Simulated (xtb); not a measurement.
# CH4ClISi (SMILES C[SiH](Cl)I), step by step, part 2 of 2

xtb 6.7.1 later snapshot. The steps go on from the part before.

## Step 4: The harmonic vibrations at GFN2-xTB (H5, H6, H7, H8 given mass 2.0141 u) (run 3)

detailed.inp

```
$hess
   modify mass: 5,2.0141
   modify mass: 6,2.0141
   modify mass: 7,2.0141
   modify mass: 8,2.0141
$end
```

geom.xyz

```xyz
8
CH4ClISi
C     -0.02450100     1.05108100     0.00244200
Si     0.00437800    -0.82823000     0.20134700
Cl     1.85702300    -1.47340900     0.65913000
I     -0.70064100    -1.79096600    -1.96387200
H     -1.01636800     1.40123800    -0.26833200
H      0.26322500     1.54819600     0.92474400
H      0.66278500     1.37546200    -0.77587800
H     -0.95380100    -1.34077300     1.16451800
```

Run with:

```console
$ xtb geom.xyz --gfn 2 -I detailed.inp --hess | tee run.log
```

The program printed, shortened:

```text
* xtb version 6.7.1
[...]
          :  # basis functions                  38          :
[...]
          :  # electrons                        26          :
[...]
          :  Hamiltonian                  GFN2-xTB          :
[...]
          :  net charge                          0          :
          :  unpaired electrons                  0          :
[...]
   *** convergence criteria satisfied after 16 iterations ***
[...]
         ::                     SUMMARY                     ::
         :::::::::::::::::::::::::::::::::::::::::::::::::::::
         :: total energy             -14.359856650778 Eh    ::
         :: gradient norm              0.000081101988 Eh/a0 ::
         :: HOMO-LUMO gap              5.630483728177 eV    ::
         ::.................................................::
         :: SCC energy               -14.450054150805 Eh    ::
         :: -> isotropic ES            0.025040897294 Eh    ::
         :: -> anisotropic ES         -0.003977877659 Eh    ::
         :: -> anisotropic XC         -0.006925801202 Eh    ::
         :: -> dispersion             -0.006338327422 Eh    ::
         :: repulsion energy           0.090197500027 Eh    ::
         :: add. restraining           0.000000000000 Eh    ::
         :: total charge              -0.000000000000 e     ::
         :::::::::::::::::::::::::::::::::::::::::::::::::::::
[...]
        13        2.0000           -0.4207219             -11.4484 (HOMO)
        14                         -0.2138048              -5.8179 (LUMO)
[...]
molecular dipole:
                 x           y           z       tot (Debye)
 q only:       -0.512       0.565       0.400
   full:        0.353       1.125       1.813       5.498
molecular quadrupole (traceless):
[...]
          | TOTAL ENERGY              -14.359856650918 Eh   |
          | TOTAL ENTHALPY            -14.315717718829 Eh   |
          | TOTAL FREE ENERGY         -14.357427378138 Eh   |
          | GRADIENT NORM               0.000081720062 Eh/α |
[...]
```

Standard error:

```text
normal termination of xtb
```

It also wrote vibspectrum:

```text
$vibrational spectrum
#  mode     symmetry     wave number   IR intensity    selection rules
#                         cm**(-1)      (km*mol⁻¹)        IR
     1                      -0.00         0.00000          -
     2                      -0.00         0.00000          -
     3                      -0.00         0.00000          -
     4                      -0.00         0.00000          -
     5                       0.00         0.00000          -
     6                       0.00         0.00000          -
     7        a             84.50         0.11619         YES
     8        a            114.65         5.90495         YES
     9        a            130.22         3.03163         YES
    10        a            177.20        14.77466         YES
    11        a            362.30        12.50374         YES
    12        a            446.59        73.72403         YES
    13        a            471.15        74.23861         YES
    14        a            502.52       104.11028         YES
    15        a            643.70        68.96053         YES
    16        a            649.49       185.28009         YES
    17        a            709.50        88.95108         YES
    18        a           1063.99         2.48665         YES
    19        a           1065.98         4.13469         YES
    20        a           1077.20        39.19954         YES
    21        a           1672.70       123.00737         YES
    22        a           2178.13         5.99604         YES
    23        a           2235.57         3.53776         YES
    24        a           2244.42         6.37878         YES
$end
```

It took 0.19 s on 1 thread of Arm Neoverse V2, shared host.

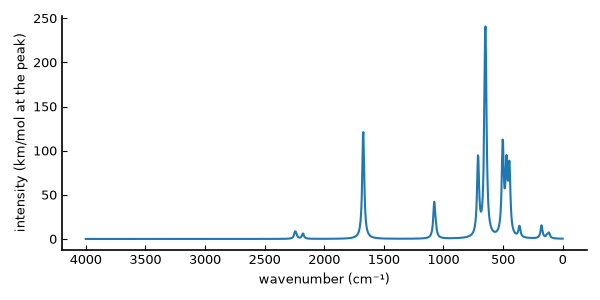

Harmonic infrared spectrum, unscaled, lines broadened by 10 cm⁻¹.

## Step 5: The harmonic vibrations at GFN2-xTB (H7 given mass 3.01605 u) (run 4)

input.inp

```
$chrg 0
$spin 0
$hess
   isotope: 7,3.01605
$end
```

geom.xyz

```xyz
8

C     -0.024501     1.051081     0.002442
Si     0.004378    -0.828230     0.201347
Cl     1.857023    -1.473409     0.659130
I     -0.700641    -1.790966    -1.963872
H     -1.016368     1.401238    -0.268332
H      0.263225     1.548196     0.924744
H      0.662785     1.375462    -0.775878
H     -0.953801    -1.340773     1.164518
```

Run with:

```console
$ xtb geom.xyz --input input.inp --gfn 2 --hess --parallel 1 > out.txt 2> xtb.err
```

The program printed, shortened:

```text
* xtb version 6.7.1
[...]
          :  # basis functions                  38          :
[...]
          :  # electrons                        26          :
[...]
          :  Hamiltonian                  GFN2-xTB          :
[...]
          :  net charge                          0          :
          :  unpaired electrons                  0          :
[...]
   *** convergence criteria satisfied after 16 iterations ***
[...]
         ::                     SUMMARY                     ::
         :::::::::::::::::::::::::::::::::::::::::::::::::::::
         :: total energy             -14.359856650778 Eh    ::
         :: gradient norm              0.000081101988 Eh/a0 ::
         :: HOMO-LUMO gap              5.630483728177 eV    ::
         ::.................................................::
         :: SCC energy               -14.450054150805 Eh    ::
         :: -> isotropic ES            0.025040897294 Eh    ::
         :: -> anisotropic ES         -0.003977877659 Eh    ::
         :: -> anisotropic XC         -0.006925801202 Eh    ::
         :: -> dispersion             -0.006338327422 Eh    ::
         :: repulsion energy           0.090197500027 Eh    ::
         :: add. restraining           0.000000000000 Eh    ::
         :: total charge              -0.000000000000 e     ::
         :::::::::::::::::::::::::::::::::::::::::::::::::::::
[...]
        13        2.0000           -0.4207219             -11.4484 (HOMO)
        14                         -0.2138048              -5.8179 (LUMO)
[...]
molecular dipole:
                 x           y           z       tot (Debye)
Molecule has no symmetry elements
It seems to be the C1 point group
 q only:       -0.512       0.565       0.400
[...]
          | TOTAL ENERGY              -14.359856650918 Eh   |
          | TOTAL ENTHALPY            -14.308826456494 Eh   |
          | TOTAL FREE ENERGY         -14.349812341289 Eh   |
          | GRADIENT NORM               0.000081720062 Eh/α |
[...]
```

Standard error:

```text
normal termination of xtb
```

It also wrote vibspectrum:

```text
$vibrational spectrum
#  mode     symmetry     wave number   IR intensity    selection rules
#                         cm**(-1)      (km*mol⁻¹)        IR
     1                      -0.00         0.00000          -
     2                      -0.00         0.00000          -
     3                       0.00         0.00000          -
     4                       0.00         0.00000          -
     5                       0.00         0.00000          -
     6                       0.00         0.00000          -
     7        a             90.29         0.05665         YES
     8        a            115.68         6.03005         YES
     9        a            142.50         4.12701         YES
    10        a            176.64        14.06250         YES
    11        a            372.31        18.64501         YES
    12        a            507.30        74.81568         YES
    13        a            560.76        45.66535         YES
    14        a            639.08       136.39569         YES
    15        a            666.07       206.34813         YES
    16        a            775.46       164.21334         YES
    17        a            808.49       220.02196         YES
    18        a           1199.92         4.88563         YES
    19        a           1239.83        30.01140         YES
    20        a           1452.02         7.40117         YES
    21        a           1867.88         4.33873         YES
    22        a           2326.79       205.10859         YES
    23        a           3036.18        17.31771         YES
    24        a           3044.50        11.13751         YES
$end
```

Run time: 0.19 s. Hardware: 1 thread of Arm Neoverse V2, shared host.

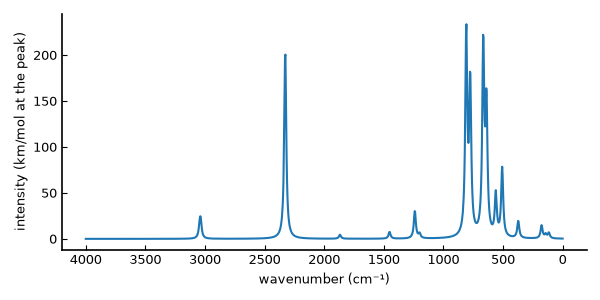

Harmonic infrared spectrum, unscaled, lines broadened by 10 cm⁻¹.

## Step 6: The harmonic vibrations at GFN2-xTB (H6, H8 given mass 2.0141 u) (run 5)

input.inp

```
$hess
   modify mass: 6,2.0141
   modify mass: 8,2.0141
$end
```

struc.xyz

```xyz
8
CH4ClISi
C     -0.024501     1.051081     0.002442
Si     0.004378    -0.828230     0.201347
Cl     1.857023    -1.473409     0.659130
I     -0.700641    -1.790966    -1.963872
H     -1.016368     1.401238    -0.268332
H      0.263225     1.548196     0.924744
H      0.662785     1.375462    -0.775878
H     -0.953801    -1.340773     1.164518
```

Run with:

```console
$ xtb struc.xyz --input input.inp --hess > xtb.out 2> xtb.err
```

The program printed, shortened:

```text
* xtb version 6.7.1
[...]
          :  # basis functions                  38          :
[...]
          :  # electrons                        26          :
[...]
          :  Hamiltonian                  GFN2-xTB          :
[...]
          :  net charge                          0          :
          :  unpaired electrons                  0          :
[...]
   *** convergence criteria satisfied after 16 iterations ***
[...]
         ::                     SUMMARY                     ::
         :::::::::::::::::::::::::::::::::::::::::::::::::::::
         :: total energy             -14.359856650778 Eh    ::
         :: gradient norm              0.000081101988 Eh/a0 ::
         :: HOMO-LUMO gap              5.630483728177 eV    ::
         ::.................................................::
         :: SCC energy               -14.450054150805 Eh    ::
         :: -> isotropic ES            0.025040897294 Eh    ::
         :: -> anisotropic ES         -0.003977877659 Eh    ::
         :: -> anisotropic XC         -0.006925801202 Eh    ::
         :: -> dispersion             -0.006338327422 Eh    ::
         :: repulsion energy           0.090197500027 Eh    ::
         :: add. restraining           0.000000000000 Eh    ::
         :: total charge              -0.000000000000 e     ::
         :::::::::::::::::::::::::::::::::::::::::::::::::::::
[...]
        13        2.0000           -0.4207219             -11.4484 (HOMO)
        14                         -0.2138048              -5.8179 (LUMO)
[...]
molecular dipole:
                 x           y           z       tot (Debye)
Molecule has no symmetry elements
It seems to be the C1 point group
 q only:       -0.512       0.565       0.400
[...]
          | TOTAL ENERGY              -14.359856650918 Eh   |
          | TOTAL ENTHALPY            -14.309735620926 Eh   |
          | TOTAL FREE ENERGY         -14.350873874729 Eh   |
          | GRADIENT NORM               0.000081720062 Eh/α |
[...]
```

Standard error:

```text
normal termination of xtb
```

Wall time 0.19 s (1 thread of Arm Neoverse V2, shared host).

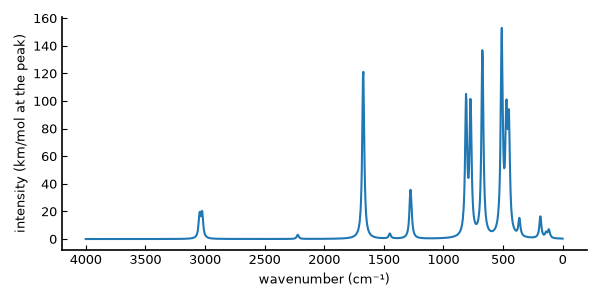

Harmonic infrared spectrum, unscaled, lines broadened by 10 cm⁻¹.

## Step 7: Results

The summary covers parts 1 to 2.

| quantity | value |
| --- | --- |
| run 1, GFN2-xTB: total energy at the end | -14.35986 Eh |
| run 1, GFN2-xTB: dipole moment | 5.50 D |
| run 1, GFN2-xTB: HOMO energy | -11.45 eV |
| run 1, GFN2-xTB: LUMO energy | -5.82 eV |
| run 1, GFN2-xTB: HOMO–LUMO gap | 5.63 eV |
| run 1, GFN2-xTB: dispersion energy | -16.64 kJ/mol |
| run 1, GFN2-xTB: mean polarisability (D4 model) | 86.8 bohr³ |
| run 2, GFN2-xTB: lowest harmonic wavenumber | 116 cm⁻¹ |
| run 2, GFN2-xTB: highest harmonic wavenumber | 3046 cm⁻¹ |
| run 2, GFN2-xTB: zero-point energy | 125.1 kJ/mol |
| run 3, GFN2-xTB: lowest harmonic wavenumber | 84 cm⁻¹ |
| run 3, GFN2-xTB: highest harmonic wavenumber | 2244 cm⁻¹ |
| run 3, GFN2-xTB: zero-point energy | 94.7 kJ/mol |
| run 4, GFN2-xTB: lowest harmonic wavenumber | 90 cm⁻¹ |
| run 4, GFN2-xTB: highest harmonic wavenumber | 3044 cm⁻¹ |
| run 4, GFN2-xTB: zero-point energy | 113.8 kJ/mol |
| run 5, GFN2-xTB: lowest harmonic wavenumber | 104 cm⁻¹ |
| run 5, GFN2-xTB: highest harmonic wavenumber | 3045 cm⁻¹ |
| run 5, GFN2-xTB: zero-point energy | 111.0 kJ/mol |

**Reading.** The optimisation (run 1, GFN2-xTB) took 10 steps and changed the energy by -0.053 eV. All 18 modes (run 2, GFN2-xTB) are real, so the shape is a minimum at this level. Mulliken charges (run 2, GFN2-xTB) run from -0.24 on Cl3 to +0.53 on Si2. All 18 modes (run 3, GFN2-xTB) are real, so the shape is a minimum at this level. All 18 modes (run 4, GFN2-xTB) are real, so the shape is a minimum at this level. All 18 modes (run 5, GFN2-xTB) are real, so the shape is a minimum at this level.
